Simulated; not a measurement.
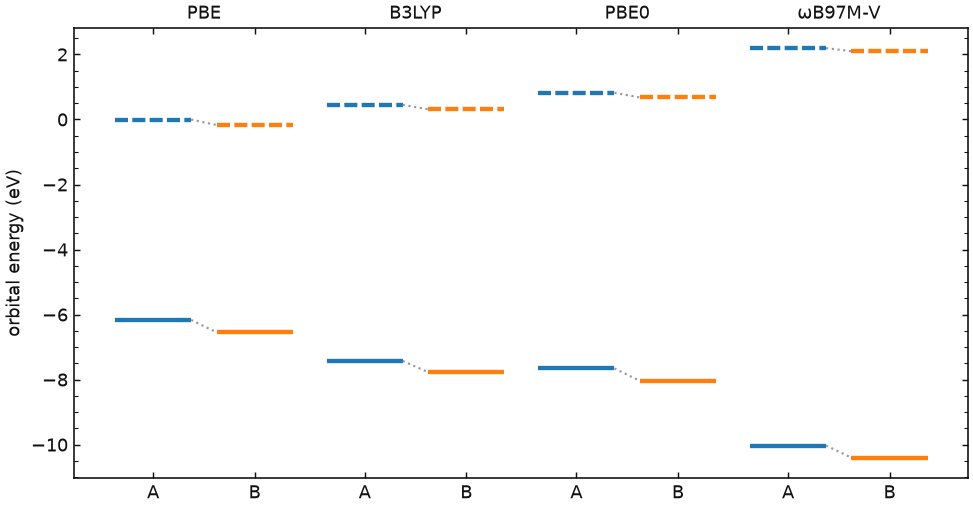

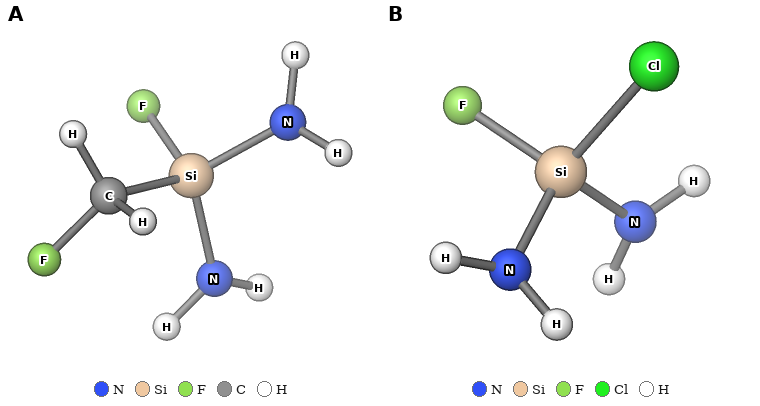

One change: A, CH₆F₂N₂Si (SMILES N[Si](N)(F)CF), becomes B, SiN₂H₄ClF (SMILES N[Si](N)(F)Cl). CH₂F (bound through C) on Si is replaced by Cl. HOMO (solid) and LUMO (dashed) computed in def2-TZVPP at PBE0-D4/def2-TZVP geometries, both minima by their frequencies, gas phase. Empty levels above zero depend strongly on the basis.

What does the change do to HOMO and LUMO?

Answer. PBE: the HOMO falls by 0.38 eV, the LUMO falls by 0.17 eV, and the separation goes from 6.16 to 6.38 eV. B3LYP: the HOMO falls by 0.35 eV, the LUMO falls by 0.14 eV, and the separation goes from 7.88 to 8.08 eV. PBE0: the HOMO falls by 0.39 eV, the LUMO falls by 0.14 eV, and the separation goes from 8.47 to 8.72 eV. ωB97M-V: the HOMO falls by 0.37 eV, the LUMO falls by 0.10 eV, and the separation goes from 12.22 to 12.50 eV.

Do the functionals agree on the effect?

Answer. They agree on the direction for both levels; the HOMO shift lies between −0.39 and −0.35 eV and the LUMO shift between −0.17 and −0.10 eV, while the separations themselves differ by up to 6.1 eV between functionals.

Known limits of this run: one conformer of each flexible molecule.
